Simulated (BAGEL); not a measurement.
# C2H4F2S (SMILES FC(F)CS) at 4 levels

Aim: a comparison of 4 runs (HF/6-31G*, B3LYP/6-31G*, PBE0/6-31G*, RI-MP2/6-31G*) of C2H4F2S. 

The results are computed with BAGEL 1.2.2.

29 further runs of the same task are left out: 2 that didn't finish, 27 set aside as unsound or not needed.

## (1) The system as given

The species is C2H4F2S (9 atoms), meant as a singlet with charge 0. As SMILES, `FC(F)CS`. The shape is that of a GFN2-xTB optimisation. This is one conformer, not always the lowest.

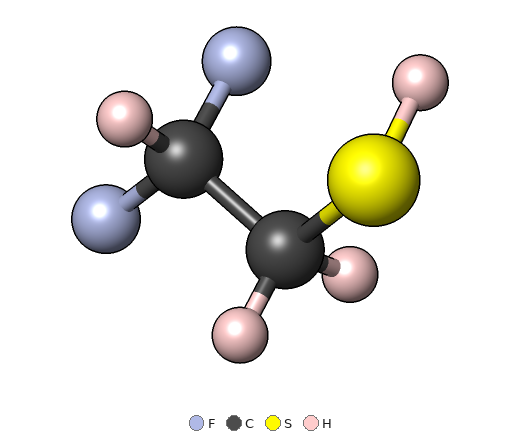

The structure, seen from a chosen angle (fluorine light blue, carbon dark grey, sulfur yellow, hydrogen pink).

## (2) A single-point energy at HF/6-31G(d) (density fitting with qzvpp-jkfit, spherical functions) (run 1)

Input file input.json:

```json
{ "bagel": [

{
  "title": "molecule",
  "basis": "6-31gs.json",
  "df_basis": "qzvpp-jkfit",
  "angstrom": true,
  "geometry": [
    { "atom": "F", "xyz": [    0.424230,   -0.379680,    1.610590 ] },
    { "atom": "C", "xyz": [    0.820440,   -0.248610,    0.321280 ] },
    { "atom": "F", "xyz": [    1.556360,   -1.350740,    0.039950 ] },
    { "atom": "C", "xyz": [   -0.380080,   -0.167190,   -0.604080 ] },
    { "atom": "S", "xyz": [   -1.224760,    1.437670,   -0.441220 ] },
    { "atom": "H", "xyz": [    1.479670,    0.630100,    0.257760 ] },
    { "atom": "H", "xyz": [   -0.042570,   -0.236570,   -1.636920 ] },
    { "atom": "H", "xyz": [   -1.077510,   -0.976460,   -0.386960 ] },
    { "atom": "H", "xyz": [   -1.555780,    1.291470,    0.839600 ] }
  ]
},
{ "title": "hf" },
{ "title": "print", "file": "orbitals.molden", "orbitals": true }

]}
```

The basis set 6-31G* is read from a file made from the Basis Set Exchange's data (not shown).

On the command line:

```
$ BAGEL_NUM_THREADS=1 BAGEL input.json > input.out
```

What it wrote:

```text
* using 1 threads per process

  ===============================================================
  ===============================================================

  *** Geometry ***

  { "atom" : "F", "xyz" : [      0.801679,     -0.717491,      3.043574 ] },
  { "atom" : "C", "xyz" : [      1.550407,     -0.469805,      0.607131 ] },
  { "atom" : "F", "xyz" : [      2.941094,     -2.552529,      0.075495 ] },
  { "atom" : "C", "xyz" : [     -0.718247,     -0.315943,     -1.141546 ] },
  { "atom" : "S", "xyz" : [     -2.314461,      2.716803,     -0.833785 ] },
  { "atom" : "H", "xyz" : [      2.796171,      1.190716,      0.487096 ] },
  { "atom" : "H", "xyz" : [     -0.080446,     -0.447053,     -3.093330 ] },
  { "atom" : "H", "xyz" : [     -2.036199,     -1.845242,     -0.731248 ] },
  { "atom" : "H", "xyz" : [     -2.939998,      2.440525,      1.586614 ] },

  Number of auxiliary basis functions:      504

  Since a DF basis is specified, we compute 2- and 3-index integrals:
    o Being stored without compression. Storage requirement is 0.027 GB

  Number of basis functions:       82
  Number of electrons      :       50

    * METHOD: MOLECULE                             0.28

  *** RHF ***

  === Nuclear Repulsion ===
   235.7734427577

      * DIIS with orbital gradients will be used.

  === RHF iteration (6-31gs.json) ===
      0       -674.25673037          0.01872691           0.08
      1       -674.38933790          0.01127505           0.07
      2       -674.44170664          0.00152547           0.07
      3       -674.44349417          0.00033191           0.08
      4       -674.44357429          0.00010207           0.08
      5       -674.44358502          0.00002522           0.07
      6       -674.44358580          0.00000749           0.08
      7       -674.44358586          0.00000239           0.08
      8       -674.44358587          0.00000108           0.07
      9       -674.44358587          0.00000043           0.08
     10       -674.44358587          0.00000016           0.08
     11       -674.44358587          0.00000007           0.08
     12       -674.44358587          0.00000002           0.07
     13       -674.44358587          0.00000001           0.08
    * SCF iteration converged.

    * Permanent dipole moment:
           (    0.118448,    -0.095736,     0.256668) a.u.

    * METHOD: HF                                   1.25

    * METHOD: PRINT                                0.02

  ===============================================================
```

Wall time 1.7 s (1 thread of Arm Neoverse V1, shared host); peak memory 0.12 GiB.

## (3) The energy at B3LYP/6-31G(d) (density fitting with qzvpp-jkfit, spherical functions) (run 2)

Input file dft.json:

```json
{ "bagel": [

{
  "title": "molecule",
  "basis": "6-31gs.json",
  "df_basis": "qzvpp-jkfit",
  "angstrom": true,
  "geometry": [
    { "atom": "F", "xyz": [       0.424230,      -0.379680,       1.610590 ] },
    { "atom": "C", "xyz": [       0.820440,      -0.248610,       0.321280 ] },
    { "atom": "F", "xyz": [       1.556360,      -1.350740,       0.039950 ] },
    { "atom": "C", "xyz": [      -0.380080,      -0.167190,      -0.604080 ] },
    { "atom": "S", "xyz": [      -1.224760,       1.437670,      -0.441220 ] },
    { "atom": "H", "xyz": [       1.479670,       0.630100,       0.257760 ] },
    { "atom": "H", "xyz": [      -0.042570,      -0.236570,      -1.636920 ] },
    { "atom": "H", "xyz": [      -1.077510,      -0.976460,      -0.386960 ] },
    { "atom": "H", "xyz": [      -1.555780,       1.291470,       0.839600 ] }
  ]
},

{ "title": "ks", "xc_func": "b3lyp" },

{ "title": "print", "file": "orbitals.molden", "orbitals": true }

]}
```

The basis set 6-31G* is read from a file made from the Basis Set Exchange's data (not shown).

On the command line:

```
$ BAGEL_NUM_THREADS=1 BAGEL dft.json > dft.out
```

What it wrote:

```text
* using 1 threads per process

  ===============================================================
  ===============================================================

  *** Geometry ***

  { "atom" : "F", "xyz" : [      0.801679,     -0.717491,      3.043574 ] },
  { "atom" : "C", "xyz" : [      1.550407,     -0.469805,      0.607131 ] },
  { "atom" : "F", "xyz" : [      2.941094,     -2.552529,      0.075495 ] },
  { "atom" : "C", "xyz" : [     -0.718247,     -0.315943,     -1.141546 ] },
  { "atom" : "S", "xyz" : [     -2.314461,      2.716803,     -0.833785 ] },
  { "atom" : "H", "xyz" : [      2.796171,      1.190716,      0.487096 ] },
  { "atom" : "H", "xyz" : [     -0.080446,     -0.447053,     -3.093330 ] },
  { "atom" : "H", "xyz" : [     -2.036199,     -1.845242,     -0.731248 ] },
  { "atom" : "H", "xyz" : [     -2.939998,      2.440525,      1.586614 ] },

  Number of auxiliary basis functions:      504

  Since a DF basis is specified, we compute 2- and 3-index integrals:
    o Being stored without compression. Storage requirement is 0.027 GB

  Number of basis functions:       82
  Number of electrons      :       50

    * METHOD: MOLECULE                             0.28

  *** Kohn-Sham DFT ***

    * Removing 17797 points whose weight is below 1.00e-10
    * Grid points: 116357

  === Nuclear Repulsion ===
   235.7734427577

       - DIIS with orbital gradients will be used.

  === KS iteration (b3lyp / 6-31gs.json) ===
      0       -643.94477072          0.13740454           0.42
      1       -589.87125710          0.16763412           0.39
      2       -471.10860625          0.22755465           0.39
      3       -662.26142367          0.11925045           0.39
      4       -655.81897428          0.14363013           0.39
      5       -661.83654649          0.11977330           0.39
      6       -664.58138172          0.11275775           0.39
      7       -601.70698899          0.18474126           0.39
      8       -675.92729219          0.03069471           0.39
      9       -675.94530328          0.03325020           0.39
     10       -676.45899963          0.00577710           0.40
     11       -676.47328500          0.00149599           0.40
     12       -676.47486564          0.00089717           0.41
     13       -676.47530018          0.00030258           0.39
     14       -676.47534553          0.00006554           0.38
     15       -676.47534745          0.00002585           0.39
     16       -676.47534778          0.00000495           0.40
     17       -676.47534779          0.00000157           0.40
     18       -676.47534779          0.00000059           0.40
     19       -676.47534779          0.00000024           0.40
     20       -676.47534779          0.00000006           0.40
     21       -676.47534779          0.00000002           0.39
     22       -676.47534779          0.00000001           0.40
    * SCF iteration converged.

    * Permanent dipole moment:
           (    0.089631,     0.015973,     0.166118) a.u.

    * METHOD: KS                                   9.71

    * METHOD: PRINT                                0.02

  ===============================================================
```

It took 10 s on 1 thread of Arm Neoverse V1, shared host; peak memory 0.47 GiB.

Run 3 isn't shown in full; the table further down has it.

## (4) A single-point energy at RI-MP2/6-31G(d) (density fitting with qzvpp-jkfit, spherical functions) (run 4)

Input file job.json:

```json
{ "bagel" : [

{
  "title" : "molecule",
  "basis" : "6-31gs.json",
  "df_basis" : "qzvpp-jkfit",
  "angstrom" : true,
  "geometry" : [
    { "atom" : "F", "xyz" : [       0.424230,      -0.379680,       1.610590 ] },
    { "atom" : "C", "xyz" : [       0.820440,      -0.248610,       0.321280 ] },
    { "atom" : "F", "xyz" : [       1.556360,      -1.350740,       0.039950 ] },
    { "atom" : "C", "xyz" : [      -0.380080,      -0.167190,      -0.604080 ] },
    { "atom" : "S", "xyz" : [      -1.224760,       1.437670,      -0.441220 ] },
    { "atom" : "H", "xyz" : [       1.479670,       0.630100,       0.257760 ] },
    { "atom" : "H", "xyz" : [      -0.042570,      -0.236570,      -1.636920 ] },
    { "atom" : "H", "xyz" : [      -1.077510,      -0.976460,      -0.386960 ] },
    { "atom" : "H", "xyz" : [      -1.555780,       1.291470,       0.839600 ] }
  ]
},

{
  "title" : "hf"
},

{
  "title" : "mp2",
  "ncore" : 9
}

]}
```

The basis set 6-31G* is read from a file made from the Basis Set Exchange's data (not shown).

On the command line:

```
$ BAGEL_NUM_THREADS=1 BAGEL job.json > job.out
```

What it wrote:

```text
* using 1 threads per process

  ===============================================================
  ===============================================================

  *** Geometry ***

  { "atom" : "F", "xyz" : [      0.801679,     -0.717491,      3.043574 ] },
  { "atom" : "C", "xyz" : [      1.550407,     -0.469805,      0.607131 ] },
  { "atom" : "F", "xyz" : [      2.941094,     -2.552529,      0.075495 ] },
  { "atom" : "C", "xyz" : [     -0.718247,     -0.315943,     -1.141546 ] },
  { "atom" : "S", "xyz" : [     -2.314461,      2.716803,     -0.833785 ] },
  { "atom" : "H", "xyz" : [      2.796171,      1.190716,      0.487096 ] },
  { "atom" : "H", "xyz" : [     -0.080446,     -0.447053,     -3.093330 ] },
  { "atom" : "H", "xyz" : [     -2.036199,     -1.845242,     -0.731248 ] },
  { "atom" : "H", "xyz" : [     -2.939998,      2.440525,      1.586614 ] },

  Number of auxiliary basis functions:      504

  Since a DF basis is specified, we compute 2- and 3-index integrals:
    o Being stored without compression. Storage requirement is 0.027 GB

  Number of basis functions:       82
  Number of electrons      :       50

    * METHOD: MOLECULE                             0.27

  *** RHF ***

  === Nuclear Repulsion ===
   235.7734427577

      * DIIS with orbital gradients will be used.

  === RHF iteration (6-31gs.json) ===
      0       -674.25673037          0.01872691           0.08
      1       -674.38933790          0.01127505           0.08
      2       -674.44170664          0.00152547           0.07
      3       -674.44349417          0.00033191           0.08
      4       -674.44357429          0.00010207           0.08
      5       -674.44358502          0.00002522           0.08
      6       -674.44358580          0.00000749           0.08
      7       -674.44358586          0.00000239           0.08
      8       -674.44358587          0.00000108           0.08
      9       -674.44358587          0.00000043           0.08
     10       -674.44358587          0.00000016           0.08
     11       -674.44358587          0.00000007           0.08
     12       -674.44358587          0.00000002           0.08
     13       -674.44358587          0.00000001           0.08
    * SCF iteration converged.

    * Permanent dipole moment:
           (    0.118448,    -0.095736,     0.256668) a.u.

    * METHOD: HF                                   1.29

  *** RHF ***

  === Nuclear Repulsion ===
   235.7734427577

      * DIIS with orbital gradients will be used.

  === RHF iteration (6-31gs.json) ===
      0       -674.44358587          0.00000000           0.08
    * SCF iteration converged.

    * Permanent dipole moment:
           (    0.118448,    -0.095736,     0.256669) a.u.

  === DF-MP2 calculation ===

    * freezing 9 orbitals
    * 3-index integral transformation done
    * assembly done

      MP2 correlation energy:   -0.7113195196      0.06

      MP2 total energy:       -675.1549053904

    * METHOD: MP2                                  0.24

  ===============================================================
```

Wall time 1.9 s (1 thread of Arm Neoverse V1, shared host); peak memory 0.12 GiB.

## (5) All runs side by side

```
run                                                                  level  frozen core orbitals  energy (Eh)  dipole moment (D)  HOMO energy (eV)  LUMO energy (eV)  wall time
  1      HF/6-31G* (density fitting with qzvpp-jkfit, spherical functions)                     –  -674.443586               0.76            -10.30              4.45      1.7 s
  2   B3LYP/6-31G* (density fitting with qzvpp-jkfit, spherical functions)                     –  -676.475348               0.48             -6.93              0.47       10 s
  3    PBE0/6-31G* (density fitting with qzvpp-jkfit, spherical functions)                     –  -676.041645               0.46             -7.22              0.69       11 s
  4  RI-MP2/6-31G* (density fitting with qzvpp-jkfit, spherical functions)                     9  -675.154905                  –                 –                 –      1.9 s
```

## (6) Results

| quantity | value |
| --- | --- |
| run 4: total energy | -675.15491 Eh |
| run 4: correlation energy (9 core orbitals frozen) | -711.3 mEh |

What this shows: Over runs 1, 2, 3 the dipole moment (its size) runs from 0.46 D (PBE0/6-31G*) to 0.76 D (HF/6-31G*). Over runs 1, 2, 3 the HOMO–LUMO gap runs from 7.40 eV (B3LYP/6-31G*) to 14.75 eV (HF/6-31G*). Exact exchange widens orbital gaps. Totals of different functionals can't be ranked against each other. All runs together took 25 s, the longest 11 s.
